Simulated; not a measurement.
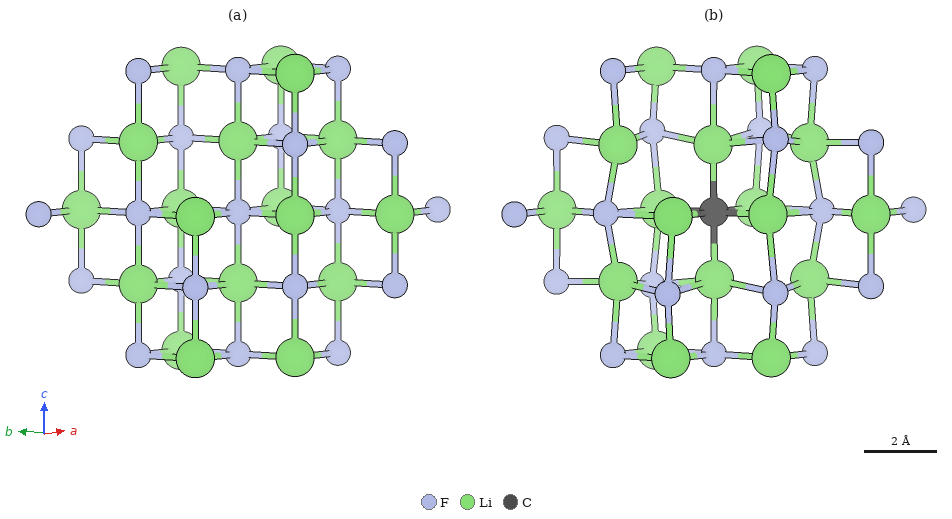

Left: perfect LiF. Right: the same region with one point defect, after relaxing the atoms in a supercell of 64 sites. Style: ball-and-stick. Shown: the atoms within 6.0 Å of one point, in a slice 3.4 Å thick across the line of sight, from a free direction.

Level of theory: DFT, PBEsol, PAW, plane waves. Set-up: plane-wave cutoff 420 eV; k-point mesh 1 × 1 × 1; mesh shifted by (0.25, 0.25, 0.25); no spin polarisation. Fermi-Dirac smearing of 0.01 eV. A uniform background neutralises the charged cell. The axes drawn are those of the host's conventional cell.

> Which defect is it?

A fluorine atom is replaced by carbon.

The charge state of the cell is −3.

> How does the lattice respond?

In the host the F atom has 6 Li at 2.00 Å; the C atom ends with 6 Li at 1.90 to 1.91 Å. Of the host's atoms, a fluorine atom moves furthest from its site, by 0.24 Å.

Limits of the set-up: the periodic images lie only 8.0 Å apart, so the values are limited by the cell's size; the cell is charged, on a uniform background, and energies carry no finite-size correction.

Cost: the PBEsol relaxation behind this (64 atoms in its input) needed 22 s on 7 threads of Arm Neoverse V2. The command was `dft run in.yaml --threads 7 --pin off --max-ram 13300MiB --runs-dir r --events-out ev --progress --plain`. The machine was shared with other jobs. The program was a development build.
